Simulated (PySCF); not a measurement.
# C2H11N2Si2−: a tour of settings, part 2 of 2

PySCF 2.14.0. Atoms count from 0. Earlier steps stand in the parts before.

## Step 3: NMR shieldings: revPBE/6-311G** in dichloromethane

Job settings and geometry (Å):

```
{"job": {"kind": "nmr", "xc": "revPBE", "basis": "6-311G**", "solvent": "dichloromethane", "pop": true}, "charge": -1, "multiplicity": 1}
C     -1.929781     0.802903     0.512367
N     -1.357406    -0.430629     0.077459
C     -1.606464    -0.660046    -1.309498
Si     0.282642    -0.761423     0.630954
N      1.412229     0.283948    -0.007165
Si     3.061337     0.536672     0.083692
H     -1.519549     1.677716    -0.020191
H     -3.020921     0.799160     0.355535
H     -1.730132     0.931354     1.574161
H     -1.175548     0.121584    -1.958061
H     -2.690335    -0.696445    -1.506910
H     -1.167376    -1.613702    -1.595030
H      0.049142    -0.769605     2.108381
H      0.366928    -2.217005     0.296139
H      3.964071    -0.564518    -0.379161
H      3.411580     1.696962    -0.782015
H      3.642584     0.875105     1.422061
```

Level: GIAO revPBE/6-311G** NMR shielding, non-relativistic, IEF-PCM dichloromethane.

What it wrote:

```text
coarse grid: 14368 points
cycle   1  E = -771.1199801228  dE =  2.660e-01  |g| = 9.409e-01  |ddm| = 3.131e+00
cycle   2  E = -769.8300961911  dE =  1.290e+00  |g| = 2.213e+00  |ddm| = 6.371e+00
cycle   3  E = -771.3034274800  dE = -1.473e+00  |g| = 3.625e-01  |ddm| = 5.796e+00
cycle   4  E = -771.3279989721  dE = -2.457e-02  |g| = 2.062e-01  |ddm| = 5.511e-01
cycle   5  E = -771.3367917591  dE = -8.793e-03  |g| = 7.035e-02  |ddm| = 2.388e-01
cycle   6  E = -771.3377069119  dE = -9.152e-04  |g| = 2.355e-02  |ddm| = 7.075e-02
cycle   7  E = -771.3378233211  dE = -1.164e-04  |g| = 2.011e-03  |ddm| = 1.626e-02
cycle   8  E = -771.3378242471  dE = -9.260e-07  |g| = 7.084e-04  |ddm| = 2.811e-03
final grid: 127344 points
cycle   9  E = -771.3289445695  dE = -4.430e-05  |g| = 1.053e-02  |ddm| = 3.398e-02
cycle  10  E = -771.3288864053  dE =  5.816e-05  |g| = 1.859e-02  |ddm| = 2.782e-02
cycle  11  E = -771.3289678840  dE = -8.148e-05  |g| = 3.541e-03  |ddm| = 2.163e-02
cycle  12  E = -771.3289706919  dE = -2.808e-06  |g| = 6.258e-04  |ddm| = 4.338e-03
cycle  13  E = -771.3289707522  dE = -6.029e-08  |g| = 3.822e-04  |ddm| = 9.110e-04
cycle  14  E = -771.3289707818  dE = -2.959e-08  |g| = 4.068e-05  |ddm| = 3.482e-04
cycle  15  E = -771.3289707821  dE = -3.615e-10  |g| = 4.941e-06  |ddm| = 4.297e-05
converged SCF energy = -771.3289707821

GIAO shielding tensors (ppm)
atom      isotropic    diamagn.    paramagn.     s11        s22        s33       span
  0 C      144.329     245.656    -101.327    121.962    127.857    183.167     61.206
  1 N      221.175     321.809    -100.634    193.318    223.222    246.986     53.668
  2 C      144.248     245.592    -101.344    121.924    127.672    183.149     61.226
  3 Si     392.024     880.433    -488.409    320.799    384.352    470.920    150.121
  4 N      227.635     327.009     -99.373    142.110    256.715    284.080    141.970
  5 Si     434.731     879.418    -444.688    376.309    382.174    545.709    169.401
  6 H       29.299      30.480      -1.181     24.312     28.853     34.731     10.419
  7 H       29.600      29.931      -0.331     25.604     27.403     35.793     10.189
  8 H       28.995      30.838      -1.843     25.270     27.187     34.529      9.259
  9 H       29.298      30.434      -1.136     24.312     28.854     34.729     10.417
 10 H       29.599      29.894      -0.295     25.606     27.400     35.792     10.186
 11 H       28.990      30.797      -1.808     25.263     27.193     34.513      9.250
 12 H       26.377      31.639      -5.262     22.359     25.186     31.586      9.226
 13 H       26.380      31.627      -5.247     22.366     25.192     31.581      9.215
 14 H       26.259      28.947      -2.689     22.804     23.768     32.203      9.399
 15 H       26.636      29.675      -3.039     23.105     24.462     32.340      9.235
 16 H       26.252      28.963      -2.711     22.796     23.763     32.198      9.402
```

Run time: 22 s. Hardware: 1 thread of Arm Neoverse V2, shared host; peak memory 0.76 GiB.

No reference compound was run at this level, so shieldings alone are listed. Atoms listed in one row are averaged.

| atoms | environment | σ (ppm) |
| --- | --- | --- |
| C0, C2 | methyl carbon bonded to N | 144.3 |
| H12, H13 | hydrogen on a silicon bonded to 2 N | 26.38 |
| H14, H15, H16 | hydrogen on a silicon bonded to N | 26.38 |
| H6, H7, H8, H9, H10, H11 | hydrogen on a methyl carbon bonded to N | 29.30 |
| N1 | nitrogen bonded to 2 C, Si | 221.2 |
| N4 | nitrogen bonded to 2 Si | 227.6 |
| Si3 | silicon bonded to 2 N, 2 H | 392.0 |
| Si5 | silicon bonded to N, 3 H | 434.7 |

The run also stored atomic charges by several schemes (e):

| atoms | Mulliken | IAO | Hirshfeld | ESP fit |
| --- | --- | --- | --- | --- |
| C0, C2 | -0.19 | -0.31 | -0.07 | -0.45 |
| N1 | -0.55 | -0.50 | -0.18 | -0.32 |
| Si3 | 0.73 | 0.89 | 0.22 | 0.67 |
| N4 | -0.87 | -1.09 | -0.50 | -0.81 |
| Si5 | 0.58 | 0.67 | 0.17 | 0.52 |

IAO charges:

C0 -0.31; N1 -0.50; C2 -0.31; Si3 0.89; N4 -1.09; Si5 0.67; H6 0.10; H7 0.12; H8 0.14; H9 0.10; H10 0.12; H11 0.14; H12 -0.23; H13 -0.23; H14 -0.21; H15 -0.19; H16 -0.21

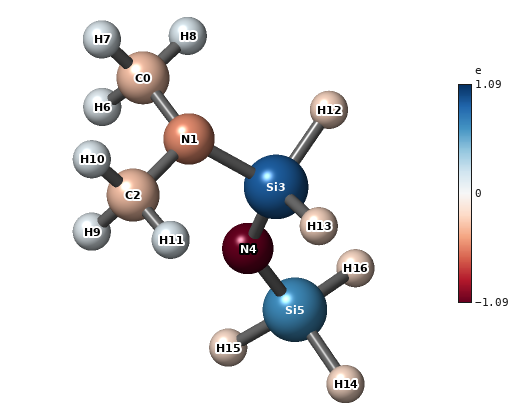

IAO charges, as colours on the atoms.

Mayer bond orders: C0–N1 1.00, N1–C2 1.00, N1–Si3 0.95, Si3–N4 1.40, N4–Si5 1.34.

## Step 4: TDDFT and polarisability: PBE0/Sadlej pVTZ

The job, as its differences from that of step 3:

```diff
@@ -1,2 +1,2 @@
-{"job": {"kind": "nmr", "xc": "revPBE", "basis": "6-311G**", "solvent": "dichloromethane", "pop": true}, "charge": -1, "multiplicity": 1}
+{"job": {"kind": "uv", "xc": "PBE0", "basis": "Sadlej pVTZ", "nstates": 1, "ntriplets": 5, "tda": true, "scf": {"damp": 0.3}}, "charge": -1, "multiplicity": 1}
 C     -1.929781     0.802903     0.512367
```

With the program's defaults for keys left out, this is: TDA PBE0/Sadlej pVTZ, vertical, gas phase, core orbitals frozen in the response.

What it wrote:

```text
damping 0.30 in the first 6 cycles
final grid: 127344 points
cycle   1  E = -770.7905620090  dE =  4.020e-01  |g| = 7.863e-01  |ddm| = 1.788e+01
cycle   2  E = -770.7588559900  dE =  3.171e-02  |g| = 8.773e-01  |ddm| = 3.763e+00
cycle   3  E = -770.7392393485  dE =  1.962e-02  |g| = 9.502e-01  |ddm| = 3.361e+00
cycle   4  E = -770.6295653642  dE =  1.097e-01  |g| = 1.111e+00  |ddm| = 5.235e+00
cycle   5  E = -770.5973837476  dE =  3.218e-02  |g| = 1.227e+00  |ddm| = 5.540e+00
cycle   6  E = -766.0758250868  dE =  4.522e+00  |g| = 2.759e+00  |ddm| = 4.236e+02
cycle   7  E = -722.9793302565  dE =  4.310e+01  |g| = 1.267e+01  |ddm| = 4.274e+02
cycle   8  E = -761.4987256048  dE = -3.852e+01  |g| = 5.749e+00  |ddm| = 7.144e+01
cycle   9  E = -767.9479317375  dE = -6.449e+00  |g| = 3.272e+00  |ddm| = 1.440e+01
cycle  10  E = -769.9410264608  dE = -1.993e+00  |g| = 1.876e+00  |ddm| = 5.864e+00
cycle  11  E = -770.6489686366  dE = -7.079e-01  |g| = 1.039e+00  |ddm| = 3.892e+00
cycle  12  E = -770.8948423350  dE = -2.459e-01  |g| = 4.566e-01  |ddm| = 3.091e+00
cycle  13  E = -770.9462476116  dE = -5.141e-02  |g| = 1.596e-01  |ddm| = 1.844e+00
cycle  14  E = -770.9512358181  dE = -4.988e-03  |g| = 4.500e-02  |ddm| = 6.045e-01
cycle  15  E = -770.9516830549  dE = -4.472e-04  |g| = 1.012e-02  |ddm| = 2.185e-01
cycle  16  E = -770.9517125230  dE = -2.947e-05  |g| = 2.162e-03  |ddm| = 4.199e-02
cycle  17  E = -770.9517138956  dE = -1.373e-06  |g| = 3.331e-04  |ddm| = 1.244e-02
cycle  18  E = -770.9517139339  dE = -3.829e-08  |g| = 1.348e-04  |ddm| = 2.605e-03
cycle  19  E = -770.9517139388  dE = -4.904e-09  |g| = 1.268e-05  |ddm| = 6.395e-04
cycle  20  E = -770.9517139389  dE = -6.889e-11  |g| = 3.410e-06  |ddm| = 1.110e-04
converged SCF energy = -770.9517139389

Static polarisability (au): isotropic 118.365, principal 107.216 109.729 138.151

Singlet excitations
state   eV       nm        f      main configurations
  1   3.4510    359.3   0.00126   H->L 0.94

Triplet excitations (Tamm-Dancoff, eV): 3.4400 3.6862 3.7717 3.8386 3.8809
```

Run time: 59 s. Hardware: 1 thread of Arm Neoverse V2, shared host; peak memory 1.1 GiB.

Frontier orbitals and where they lie:

| orbital | eV | atoms |
| --- | --- | --- |
| HOMO−3 | -4.55 | Si3 25 %, Si5 16 %, H12 14 % |
| HOMO−2 | -2.29 | N1 51 %, C2 9 %, C0 9 % |
| HOMO−1 | -1.91 | N4 54 %, Si5 13 %, Si3 10 % |
| HOMO | -1.51 | N4 57 %, Si3 14 %, Si5 14 % |
| LUMO | 2.57 | H7 24 %, H10 24 %, C0 8 % |
| LUMO+1 | 2.90 | Si5 45 %, Si3 17 %, H14 9 % |
| LUMO+2 | 2.97 | Si3 33 %, C2 9 %, C0 9 % |

Ground-state properties from the same run:

| property | computed |
| --- | --- |
| polarisability (Å³) | 17.54 |
| HOMO–LUMO gap (eV) | 4.07 |
| −ε(HOMO) (eV) | 1.51 |

## Step 5: TDDFT and polarisability: HSE06/def2-SVPD

The job, as its differences from that of step 4:

```diff
@@ -1,2 +1,2 @@
-{"job": {"kind": "uv", "xc": "PBE0", "basis": "Sadlej pVTZ", "nstates": 1, "ntriplets": 5, "tda": true, "scf": {"damp": 0.3}}, "charge": -1, "multiplicity": 1}
+{"job": {"kind": "uv", "xc": "HSE06", "basis": "def2-SVPD", "nstates": 1, "ntriplets": 5, "tda": true, "scf": {"conv": 0.001, "max_cycle": 59}}, "charge": -1, "multiplicity": 1}
 C     -1.929781     0.802903     0.512367
```

Level: TDA HSE06/def2-SVPD, vertical, gas phase, core orbitals frozen in the response.

What it wrote:

```text
final grid: 127344 points
cycle   1  E = -770.4955979366  dE =  3.250e-01  |g| = 7.609e-01  |ddm| = 5.318e+00
cycle   2  E = -769.7677263262  dE =  7.279e-01  |g| = 1.744e+00  |ddm| = 8.501e+00
cycle   3  E = -770.6427500243  dE = -8.750e-01  |g| = 1.876e-01  |ddm| = 7.977e+00
cycle   4  E = -770.6482381888  dE = -5.488e-03  |g| = 1.320e-01  |ddm| = 6.081e-01
cycle   5  E = -770.6522766590  dE = -4.038e-03  |g| = 2.744e-02  |ddm| = 2.459e-01
cycle   6  E = -770.6524436845  dE = -1.670e-04  |g| = 6.287e-03  |ddm| = 4.817e-02
converged SCF energy = -770.6524436845

Static polarisability (au): isotropic 111.486, principal 100.445 102.220 131.793

Singlet excitations
state   eV       nm        f      main configurations
  1   4.5361    273.3   0.00038   H->L 0.94

Triplet excitations (Tamm-Dancoff, eV): 4.4737 4.7982 4.8268 4.9298 5.0036
```

Run time: 32 s. Hardware: 1 thread of Arm Neoverse V2, shared host; peak memory 1.1 GiB.

The run ended normally, but its values are not to be used for the molecule: the SCF threshold of 0.001 Eh is far too loose. Its HOMO lies at -1.11 eV, against -1.51 eV in step 4 (PBE0/Sadlej pVTZ), a different level, so the two don't compare directly.

## Step 6: Shielding tensors: B97-2/6-31++G** in chloroform

The job, as its differences from that of step 5:

```diff
@@ -1,2 +1,2 @@
-{"job": {"kind": "uv", "xc": "HSE06", "basis": "def2-SVPD", "nstates": 1, "ntriplets": 5, "tda": true, "scf": {"conv": 0.001, "max_cycle": 59}}, "charge": -1, "multiplicity": 1}
+{"job": {"kind": "nmr", "xc": "B97-2", "basis": "6-31++G**", "solvent": "chloroform", "pop": false, "scf": {"aux": "def2-qzvpp-jkfit"}}, "charge": -1, "multiplicity": 1}
 C     -1.929781     0.802903     0.512367
```

Level: GIAO B97-2/6-31++G** NMR shielding, non-relativistic, IEF-PCM chloroform.

What it wrote:

```text
final grid: 127344 points
cycle   1  E = -771.2302028449  dE =  2.775e-01  |g| = 7.612e-01  |ddm| = 4.599e+00
cycle   2  E = -770.7479342114  dE =  4.823e-01  |g| = 1.503e+00  |ddm| = 6.521e+00
cycle   3  E = -771.3763505955  dE = -6.284e-01  |g| = 1.527e-01  |ddm| = 5.466e+00
cycle   4  E = -771.3801129579  dE = -3.762e-03  |g| = 1.000e-01  |ddm| = 4.794e-01
cycle   5  E = -771.3824380373  dE = -2.325e-03  |g| = 1.871e-02  |ddm| = 2.141e-01
cycle   6  E = -771.3825104861  dE = -7.245e-05  |g| = 4.979e-03  |ddm| = 3.273e-02
cycle   7  E = -771.3825162151  dE = -5.729e-06  |g| = 5.384e-04  |ddm| = 9.336e-03
cycle   8  E = -771.3825162922  dE = -7.708e-08  |g| = 1.117e-04  |ddm| = 2.011e-03
cycle   9  E = -771.3825162962  dE = -4.014e-09  |g| = 2.898e-05  |ddm| = 5.439e-04
cycle  10  E = -771.3825162964  dE = -2.638e-10  |g| = 7.286e-06  |ddm| = 8.739e-05
converged SCF energy = -771.3825162964

GIAO shielding tensors (ppm)
atom      isotropic    diamagn.    paramagn.     s11        s22        s33       span
  0 C      156.527     245.470     -88.942    136.663    140.113    192.807     56.144
  1 N      236.621     333.531     -96.910    208.072    238.891    262.900     54.828
  2 C      156.453     245.410     -88.958    136.623    139.949    192.785     56.162
  3 Si     444.219     873.000    -428.782    383.142    440.318    509.195    126.053
  4 N      242.152     351.927    -109.775    180.568    261.815    284.072    103.504
  5 Si     478.089     875.365    -397.277    426.539    431.236    576.491    149.952
  6 H       29.167      29.832      -0.664     24.235     28.657     34.610     10.375
  7 H       29.485      30.456      -0.971     25.321     27.259     35.877     10.556
  8 H       28.888      30.443      -1.555     24.905     27.054     34.704      9.798
  9 H       29.168      29.795      -0.627     24.237     28.659     34.609     10.372
 10 H       29.483      30.412      -0.928     25.320     27.256     35.875     10.555
 11 H       28.883      30.404      -1.521     24.900     27.060     34.689      9.789
 12 H       26.696      29.379      -2.683     22.711     25.471     31.905      9.194
 13 H       26.699      29.387      -2.688     22.714     25.479     31.904      9.190
 14 H       26.598      27.466      -0.867     23.222     24.108     32.465      9.244
 15 H       26.964      27.705      -0.741     23.430     24.939     32.523      9.093
 16 H       26.593      27.471      -0.878     23.216     24.103     32.461      9.245
```

Run time: 23 s. Hardware: 1 thread of Arm Neoverse V2, shared host; peak memory 1.1 GiB.

Key values: σ C0 156.5, N1 236.6, N4 242.2, Si3 444.2, H12 26.70, H14 26.72 ppm (means over like atoms).

## Step 7: Comparing the runs: NMR shifts

Isotropic shieldings (ppm) of some atoms, chosen among heavy atoms and hydrogens apart, means over like atoms, with basis size and wall time:

| run | C0 | H12 | H14 | N1 | N4 | Si3 | Si5 | functions | time |
| --- | --- | --- | --- | --- | --- | --- | --- | --- | --- |
| revPBE/6-311G** in dichloromethane | 144.3 | 26.38 | 26.38 | 221.2 | 227.6 | 392.0 | 434.7 | 190 | 22 s |
| B97-2/6-31++G** in chloroform | 156.5 | 26.70 | 26.72 | 236.6 | 242.2 | 444.2 | 478.1 | 182 | 23 s |

## Step 8: Results

This closing draws on all 2 parts.

| quantity | value |
| --- | --- |
| largest coupling of the table (PBE0/def2-SVP) | 1J(C,H) C0–H6, 171.5 Hz |
| shieldings of C, H, N, Si (revPBE/6-311G**, dichloromethane, a mean where the table joins atoms) | C0 144.3, H12 26.4, H14 26.4, H6 29.3, N1 221.2, N4 227.6, Si3 392.0, Si5 434.7 ppm |
| lowest singlet (PBE0/Sadlej pVTZ) | 3.45 eV (359 nm), f = 0.001 |
| lowest triplet | 3.44 eV |
| range of the shielding of Si3 | 392.0 to 444.2 ppm |
| property runs in this session | 5, of which 0 failed and 1 gave unsound results |

Single values in the summary come from the first run of each kind that ended normally (PBE0/def2-SVP; revPBE/6-311G**; PBE0/Sadlej pVTZ), which need not be the best level. Of the pairs tabulated at PBE0/def2-SVP, C0–H6 (mean over like pairs) couples most strongly (171.5 Hz; Fermi contact 170.1 Hz). Couplings across rotatable bonds belong to this one conformer; where others are populated, the observed values are averages. At revPBE/6-311G**: Shielding is most anisotropic at Si5 (span 169 ppm, paramagnetic term -445 ppm). The lowest singlet, at 3.45 eV, is HOMO→LUMO 0.94 and is weak. The lowest triplet lies 0.01 eV below the lowest singlet. The lowest singlet lies above −ε(HOMO); no detachment energy was computed, so the anion's states may not be bound. Across the 2 runs the shielding of Si3 moves most, between 392.0 (revPBE/6-311G** in dichloromethane) and 444.2 ppm (B97-2/6-31++G** in chloroform). Couplings from bases without tight functions are rough.
